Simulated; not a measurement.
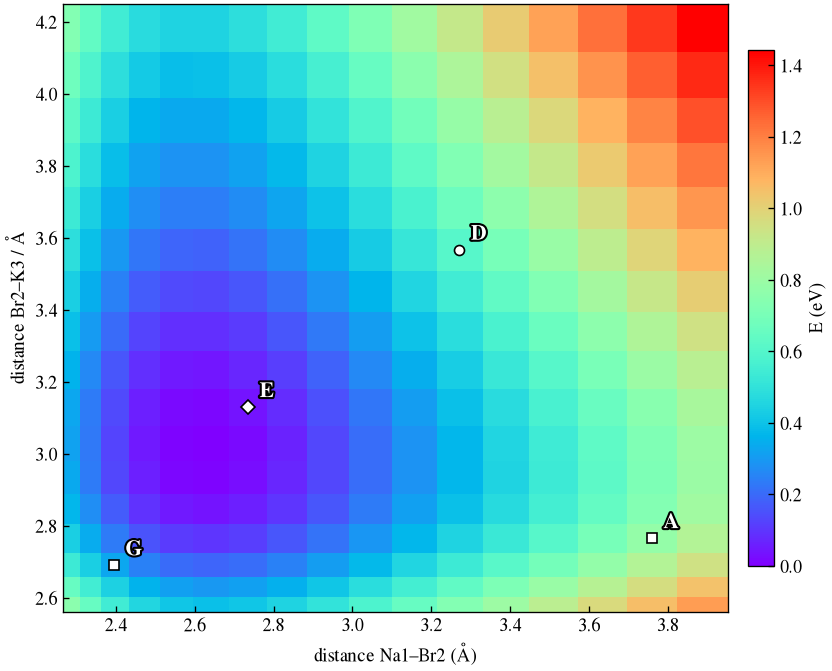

The system Na⁺ + BrK. Coordinates scanned: (1) distance Na1–Br2; (2) distance Br2–K3. Nothing is relaxed (the angle Na1–Br2–K3 is fixed at 180 degrees). The scan uses a 17 × 17 grid. Points are written as (first, second). Energies: eV, counted from the lowest grid point. The D4 coefficients can switch as the alkali atoms part, which puts small steps into the map. Level of theory: RKS PBE0-D4/def2-SVPD.

In the figure: one coloured cell a grid point, lettered points.

Rank the lettered points by energy, lowest first.

E (0.037 eV), G (0.33 eV), D (0.61 eV), A (0.78 eV).

The run behind this (3 atoms in its input) took 14 min (wall time) on one thread of Intel Xeon 6975P-C (Granite Rapids). The host was shared, and the program was a development build.
